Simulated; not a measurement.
# NaMgBr3 (model cell, started as cubic perovskite with Mg in the octahedra): a soft mode frozen in, part 2 of 3

Which phase does NaMgBr3 (model cell, started as cubic perovskite with Mg in the octahedra) fall into along its unstable mode, and how much energy does it gain?

DFT PBE, scalar-relativistic, plane waves, PAW.

So far, highest frequency on the path or at a solved wavevector (cm⁻¹): step 2 (the dispersion) 272. Also lowest frequency on the path (cm⁻¹): step 2 -78.9.

The structure was built from a prototype and need not be the compound's stable phase.

## Step 6: Relaxation from the frozen mode

Starting from the lowest point found, all atoms and the cell are let go, so that strain and other modes of the same symmetry can join in.

Input file input.yaml:

```yaml
crystal:
  lattice:
    - [5.3131069714, 5.3131069714, 0.0]
    - [5.3131069714, 0.0, 5.3131069714]
    - [5.3131069714, 0.0, -5.3131069714]
  atoms:
    - { symbol: Na, position: [-0.112928274, 0.056464137, 0.056464137] }
    - { symbol: Na, position: [0.112928274, 0.443535863, 0.443535863] }
    - { symbol: Mg, position: [0.5, 0.25, 0.75] }
    - { symbol: Mg, position: [0.5, 0.75, 0.25] }
    - { symbol: Br, position: [0.5, 0.4940457322, 0.4940457322] }
    - { symbol: Br, position: [0.5, 0.0059542678, 0.0059542678] }
    - { symbol: Br, position: [0.0, 0.0, 0.5] }
    - { symbol: Br, position: [0.0, 0.5, 0.0] }
    - { symbol: Br, position: [0.5, 0.0059542678, 0.4940457322] }
    - { symbol: Br, position: [0.5, 0.4940457322, 0.0059542678] }
kpoints:
  mp_grid: { grid: [4, 4, 4] }
hamiltonian:
  xc: pbe
scf:
  occupations: { method: fixed }
output:
  forces: true
  stress: true
  eigenvalues: true
relax:
  adjacent_minimum: "off"
  f_tol: 0.002
  max_steps: 120
  cell: { stress_tol: 0.03 }
```

Run with:

```bash
$ dft run input.yaml --threads 4 --pin off --max-ram 14336MiB --backend cpu --events-out ev --progress --plain --runs-dir out
```

Numbers of over 12 decimals in the logs are rounded to 6 here.

The log of the run:

```text
[...]
Crystal: 10 atoms, lattice volume = 299.969 Å³
Basis set: ecut = 420 eV, 5961 PW (Γ), exchange–correlation on 108×108×108 points (8 copies of the dense FFT grid, shifted against one another)
Bands: 50, of which v1, the nominal top of the filled ones, is band 40 counted from 1 (39 counted from 0)
Symmetry: 16 space group operations
[...]
k-points: 13 of 64
[...]
SCF iter   1: F=—  HF=-23533.390044 eV  |F-HF|=—  |Δ(HF+E_count)|=         —  Δρ=6.04e-4  dr2=2.65e-3  ethr=1.77e-3  ⟨swp⟩=6.2  Hψ=2616  notcnv=0  defer=93
[...]
SCF iter   6: F=-23533.390034 eV  HF=-23533.390034 eV  |F-HF|=6.45e-9  |Δ(HF+E_count)|=   1.69e-7  Δρ=3.80e-6  dr2=2.52e-8  ethr=1.25e-10  ⟨swp⟩=19.7  Hψ=4407  notcnv=0
SCF 1 converged in 6 iterations: F = -23533.390034 eV  dr2 = 2.52e-8
[...]
relax step   1: F+E_penalty+E_count = -23533.39003426 eV  Δ(F+E_penalty+E_count) = +0.000e0 eV  max|allowed force component| = 1.420e-1 eV/Å  Δτ_max = 0.0000 Å  P = +0.283 GPa  Ω = 299.969 Å³  (6 SCF iters, dr2 threshold 1.00e-7 eV, accepted)
Crystal: 10 atoms, lattice volume = 303.931 Å³
[...]
iter 1 solved again at ethr=2.69e-5 eV; its pass at ethr=3.10e-3 eV (dr2=2.15e-2 eV) is discarded
[...]
SCF iter   5: F=-23533.410474 eV  HF=-23533.410474 eV  |F-HF|=3.75e-7  |Δ(HF+E_count)|=   5.26e-6  Δρ=6.05e-6  dr2=1.66e-7  ethr=1.25e-9  ⟨swp⟩=14.8  Hψ=3794  notcnv=0
SCF 2 converged in 5 iterations: F = -23533.410474 eV  dr2 = 1.66e-7
relax step   2: F+E_penalty+E_count = -23533.41047410 eV  Δ(F+E_penalty+E_count) = -2.044e-2 eV  max|allowed force component| = 1.387e-1 eV/Å  Δτ_max = 0.0541 Å  P = +0.003 GPa  Ω = 303.931 Å³  energy of the carried Pulay correction = -2.194e-4 eV  (5 SCF iters, dr2 threshold 1.00e-6 eV, accepted)
Crystal: 10 atoms, lattice volume = 306.925 Å³
Basis set: ecut = 420 eV, 5969 PW (Γ), exchange–correlation on 108×108×108 points (8 copies of the dense FFT grid, shifted against one another)
[...]
SCF iter   6: F=-23533.447899 eV  HF=-23533.447897 eV  |F-HF|=2.16e-6  |Δ(HF+E_count)|=   1.48e-5  Δρ=1.06e-5  dr2=5.37e-7  ethr=1.25e-9  ⟨swp⟩=16.5  Hψ=4319  notcnv=0
SCF 3 converged in 6 iterations: F = -23533.447899 eV  dr2 = 5.37e-7
relax step   3: F+E_penalty+E_count = -23533.44789910 eV  Δ(F+E_penalty+E_count) = -3.743e-2 eV  max|allowed force component| = 5.054e-2 eV/Å  Δτ_max = 0.1961 Å  P = +0.096 GPa  Ω = 306.925 Å³  energy of the carried Pulay correction = -3.833e-4 eV  (6 SCF iters, dr2 threshold 1.00e-6 eV, accepted)
[...]
relax step   4: F+E_penalty+E_count = -23533.44247716 eV  Δ(F+E_penalty+E_count) = +5.422e-3 eV  max|allowed force component| = 7.716e-2 eV/Å  Δτ_max = 0.0954 Å  P = -0.063 GPa  Ω = 309.035 Å³  energy of the carried Pulay correction = -4.978e-4 eV  (6 SCF iters, dr2 threshold 1.60e-7 eV, rejected (line search))
[...]
relax step   5: F+E_penalty+E_count = -23533.45113093 eV  Δ(F+E_penalty+E_count) = -3.232e-3 eV  max|allowed force component| = 5.557e-3 eV/Å  Δτ_max = 0.0262 Å  P = -0.003 GPa  Ω = 307.941 Å³  energy of the carried Pulay correction = -4.385e-4 eV  (9 SCF iters, accepted)
[...]
relax step   6: F+E_penalty+E_count = -23533.45126459 eV  Δ(F+E_penalty+E_count) = -1.337e-4 eV  max|allowed force component| = 9.966e-4 eV/Å  Δτ_max = 0.0039 Å  P = +0.005 GPa  Ω = 308.025 Å³  energy of the carried Pulay correction = -4.431e-4 eV  (5 SCF iters, dr2 threshold 4.35e-9 eV, accepted)
[...]
SCF iter   1: F=—  HF=-23533.448225 eV  |F-HF|=—  |Δ(HF+E_count)|=         —  Δρ=1.27e-4  dr2=1.14e-6  ethr=7.49e-7  ⟨swp⟩=3.5  Hψ=4039  notcnv=0  defer=103
eigensolver tolerance schedule: the retry pair's looser diagonalisation over-reported the residual by 524.35 of it (diagonalisation noise at 0.15 of the residual, at the tolerance the schedule requests for it); recorded, not acted on — ethr = c·dr2/N_el stays at c = 1.0e-1
[...]
SCF iter   2: F=—  HF=-23533.450674 eV  |F-HF|=—  |Δ(HF+E_count)|=   2.45e-3  Δρ=6.39e-5  dr2=2.80e-7  ethr=1.43e-9  ⟨swp⟩=2.9  Hψ=1201  notcnv=0  defer=104
[...]
SCF iter   6: F=-23533.451651 eV  HF=-23533.451651 eV  |F-HF|=3.64e-12  |Δ(HF+E_count)|=  5.42e-10  Δρ=2.48e-8  dr2=3.45e-12  ethr=1.00e-12  ⟨swp⟩=19.2  Hψ=4301  notcnv=0
SCF 7 converged in 6 iterations: F = -23533.451651 eV  dr2 = 3.45e-12
relax step   7: F+E_penalty+E_count = -23533.45165078 eV  Δ(F+E_penalty+E_count) = -3.862e-4 eV  max|allowed force component| = 9.502e-4 eV/Å  Δτ_max = 0.0000 Å  P = +0.002 GPa  Ω = 308.025 Å³  stress off target by 2.54e-3 GPa  SCF on the basis re-selected at this cell (its energy is not comparable with the rows above)  (6 SCF iters)
basis re-selected at this cell: Δ(F+E_penalty+E_count) = -3.862e-4 eV, ΔP = -0.002 GPa vs the last step (what re-selecting the basis moved, of the pressure what is left beyond the Pulay correction that the steps carried, after the strain that the cell walked since its last selection, with what the two solves' SCF thresholds leave and, on support functions, any second-order correction that the steps lacked; it is no m [...]
SCF converged after 6 iterations
Free energy (F): -23533.451651 eV
[...]
Internal energy: -23533.451651 eV  (E = F + TS)
E sigma→0 (E₀):  -23533.451651 eV
Fermi energy:    1.650829 eV
[...]
--- Forces (eV/Å), atoms counted from 1 ---
  atom   1  Na     0.00000000    -0.00095016     0.00000000
  atom   2  Na    -0.00000000     0.00095016    -0.00000000
  atom   3  Mg     0.00000000    -0.00000000     0.00000000
  atom   4  Mg     0.00000000    -0.00000000    -0.00000000
  atom   5  Br     0.00090774    -0.00000000     0.00000000
  atom   6  Br    -0.00090774     0.00000000    -0.00000000
  atom   7  Br     0.00000000     0.00000000    -0.00000000
  atom   8  Br     0.00000000    -0.00000000     0.00000000
  atom   9  Br     0.00000000    -0.00000000    -0.00090774
  atom  10  Br     0.00000000     0.00000000     0.00090774
  max |Σ_I F_I| component: 6.94e-18 eV/Å
--- Stress (GPa, compression-positive) ---
        0.002425      -0.000000       0.000000
       -0.000000       0.002542       0.000000
        0.000000       0.000000       0.002425
  P = ⅓ Tr σ = 0.0025 GPa (0.025 kbar)
--- Band table (eV; the first three rows and the last of 13) ---
  k-point 0: bands = [... 36 lower, 1.1653, 1.4180, 1.6508, 1.6508, 4.2470, 5.2747, 6.0319, 7.4167, ... 6 higher]
  k-point 1: bands = [... 36 lower, 1.1412, 1.2573, 1.4677, 1.5104, 4.9598, 5.7353, 6.3711, 7.1040, ... 6 higher]
  k-point 2: bands = [... 36 lower, 1.2416, 1.2463, 1.2613, 1.2737, 6.0726, 6.3005, 6.5840, 6.6952, ... 6 higher]
  k-point 12: bands = [... 36 lower, 0.6397, 0.8288, 0.8288, 1.4085, 6.4384, 7.0145, 7.1900, 7.3138, ... 6 higher]
--- Relaxed structure (6 steps of the walk, 5 accepted, 1 SCFs on fresh bases) ---
  F+E_penalty+E_count = -23533.45165078 eV   max|allowed force component| = 9.502e-4 eV/Å   (the final SCF, on the basis selected at the relaxed cell)
  cell:  # Å, volume = 308.0249 Å³
    - [5.355678, 5.369413, 0.0]
    - [5.355678, 0.0, 5.355678]
    - [5.355678, 0.0, -5.355678]
  atoms:
    - { symbol: Na, position: [-0.165682, 0.082841, 0.082841] }
    - { symbol: Na, position: [0.165682, 0.417159, 0.417159] }
    - { symbol: Mg, position: [0.500000, 0.25, 0.75] }
    - { symbol: Mg, position: [0.500000, 0.75, 0.25] }
    - { symbol: Br, position: [0.500000, 0.490458, 0.490458] }
    - { symbol: Br, position: [0.500000, 0.00954214, 0.00954214] }
    - { symbol: Br, position: [6.529977601861492e-19, 0.0, 0.5] }
    - { symbol: Br, position: [6.529977601861491e-19, 0.5, 0.0] }
    - { symbol: Br, position: [0.500000, 0.00954214, 0.490458] }
    - { symbol: Br, position: [0.500000, 0.490458, 0.00954214] }
```

The job ended after 19 s (4 threads of Arm Neoverse V2, shared host; peak memory 0.78 GiB).

Step by step:

| step | energy less that of the first step (eV) | largest force component (eV/Å) | pressure (GPa) | volume (Å³) |
| --- | --- | --- | --- | --- |
| 1 | 0.0000 | 0.1420 | 0.28 | 299.97 |
| 2 | -0.0204 | 0.1387 | 0.00 | 303.93 |
| 3 | -0.0579 | 0.0505 | 0.10 | 306.93 |
| 4 | -0.0524 | 0.0772 | -0.06 | 309.03 |
| 5 | -0.0611 | 0.0056 | 0.00 | 307.94 |
| 6 | -0.0612 | 0.0010 | 0.00 | 308.02 |
| 7* | -0.0616 | 0.0009 | 0.00 | 308.02 |

Relaxation steps marked * repeat the geometry before them on a plane-wave basis chosen anew for their cell, so energy and pressure can jump there. Relaxation step 4 was tried and not accepted.

The run keeps the 16 symmetry operations that it works with, so distortions that break them were not tested.

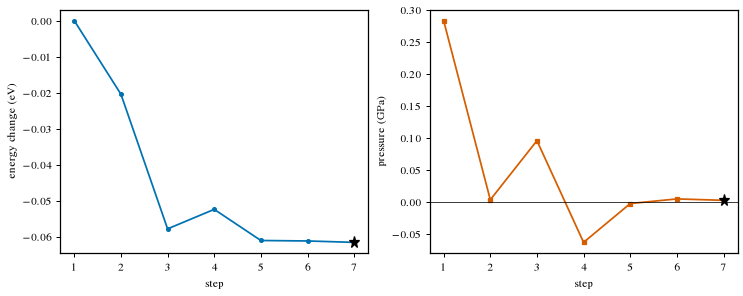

Energy and pressure along the relaxation. Stars mark steps on a basis chosen anew.

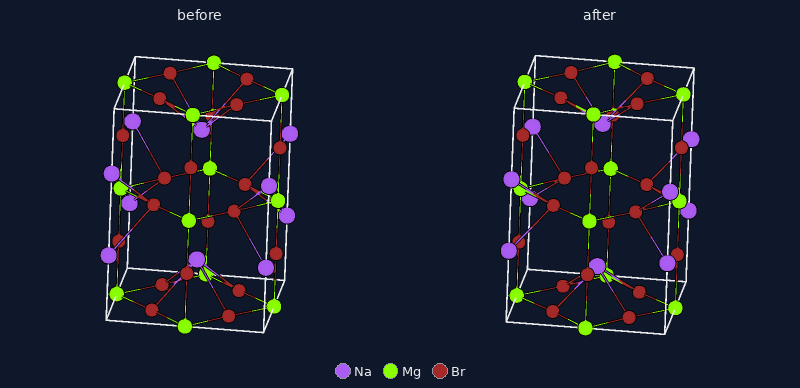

The structure before and after the relaxation, drawn at the same scale.

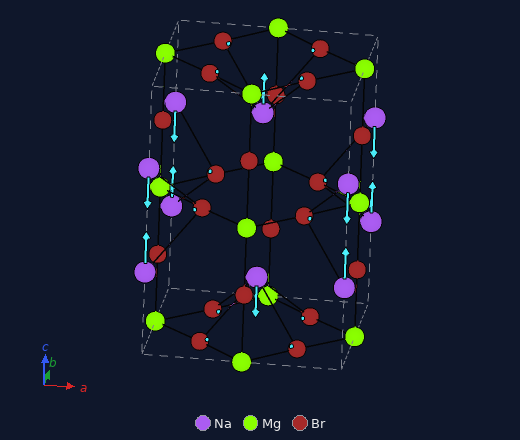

Displacements in the relaxation, exaggerated, measured against the changing cell; the longest in the cell stands for 0.28 Å. Some periodic images of atoms are drawn too.

| conventional cell, symmetrised | before | after | change |
| --- | --- | --- | --- |
| a (Å) | 7.514 | 7.574 | +0.8 % |
| b (Å) | 7.514 | 7.574 | +0.8 % |
| c (Å) | 10.626 | 10.739 | +1.1 % |
| volume (Å³/atom) | 30.00 | 30.80 | +2.7 % |

The atoms that moved most (Å, as changes of fractional coordinates times the final cell):

| atom | dx | dy | dz | length |
| --- | --- | --- | --- | --- |
| Na1 | 0.000 | -0.283 | 0.000 | 0.283 |
| Na2 | 0.000 | 0.283 | 0.000 | 0.283 |
| Br5 | -0.038 | 0.000 | 0.000 | 0.038 |
| Br10 | 0.000 | 0.000 | -0.038 | 0.038 |
| Br9 | 0.000 | 0.000 | 0.038 | 0.038 |
| Br6 | 0.038 | 0.000 | 0.000 | 0.038 |

Numbers from this step:

```yaml
pressure: 0.002464 GPa
gap_on_the_k_mesh: 2.596 eV
volume_per_atom: 30.80 Å³
```

The distorted start has space group I4/mmm; the relaxation ends in I4/mmm.

## Step 7: The new phase in its own primitive cell

The relaxed structure is symmetrised, reduced to its primitive cell and relaxed tightly, as its phonons need.

Input file input.yaml:

```yaml
crystal:
  lattice:
    - [-3.7870365015, 3.7870365015, 5.369413227]
    - [3.7870365015, -3.7870365015, 5.369413227]
    - [3.7870365015, 3.7870365015, -5.369413227]
  atoms:
    - { symbol: Na, position: [0.6671589856, 0.6671589856, 0.0] }
    - { symbol: Na, position: [0.3328410144, 0.3328410144, 0.0] }
    - { symbol: Mg, position: [0.0, 0.5, 0.5] }
    - { symbol: Mg, position: [0.5, 0.0, 0.5] }
    - { symbol: Br, position: [0.2595421371, 0.2595421371, 0.5190842742] }
    - { symbol: Br, position: [0.7404578629, 0.7404578629, 0.4809157258] }
    - { symbol: Br, position: [0.25, 0.75, 0.5] }
    - { symbol: Br, position: [0.75, 0.25, 0.5] }
    - { symbol: Br, position: [0.2595421371, 0.7404578629, 0.0] }
    - { symbol: Br, position: [0.7404578629, 0.2595421371, 0.0] }
kpoints:
  mp_grid: { grid: [4, 4, 4] }
hamiltonian:
  xc: pbe
scf:
  occupations: { method: fixed }
output:
  forces: true
  stress: true
  eigenvalues: true
relax:
  adjacent_minimum: "off"
  f_tol: 0.001
  max_steps: 60
  cell: { stress_tol: 0.01 }
```

The log of the run:

```text
[...]
Crystal: 10 atoms, lattice volume = 308.025 Å³
Basis set: ecut = 420 eV, 5985 PW (Γ), exchange–correlation on 108×108×108 points (8 copies of the dense FFT grid, shifted against one another)
Bands: 50, of which v1, the nominal top of the filled ones, is band 40 counted from 1 (39 counted from 0)
Symmetry: 16 space group operations
[...]
k-points: 13 of 64
[...]
- { symbol: Mg, position: [0.0, 0.5, 0.5] }
    - { symbol: Mg, position: [0.5, 0.0, 0.5] }
    - { symbol: Br, position: [0.2595421371, 0.2595421371, 0.5190842742] }
    - { symbol: Br, position: [0.7404578629, 0.7404578629, 0.480916] }
    - { symbol: Br, position: [0.250000, 0.750000, 0.500000] }
    - { symbol: Br, position: [0.750000, 0.250000, 0.500000] }
    - { symbol: Br, position: [0.259542, 0.7404578629, 0.0] }
    - { symbol: Br, position: [0.7404578629, 0.259542, 0.0] }
[key lines of the parts left out:]
SCF converged after 6 iterations
Free energy (F): -23533.451651 eV
Fermi energy:    1.650829 eV
P = ⅓ Tr σ = 0.0025 GPa (0.025 kbar)
```

Wall time 6.6 s (4 threads); peak memory 0.78 GiB.

Little changed from the start: no atom moved by 0.005 Å and no cell edge by 0.1 %.

This step gave:

```
direct gap on mesh : 2.596 eV
```

The largest force component left is 0.95 meV/Å and the pressure is 0.002 GPa, within the tolerances set. The cell now holds 30.80 Å³/atom.

(Continued in part 3 of 3.)

[Logs are printed without paths, hosts, clocks, repeated set-up lines and the standing remarks that a program may print on its own settings, such as how far it seeks lower states.]

[Hosts, paths, dates, database ids (printed as entryN), source tags and the programs' standing remarks are cut or masked in the printed files.]
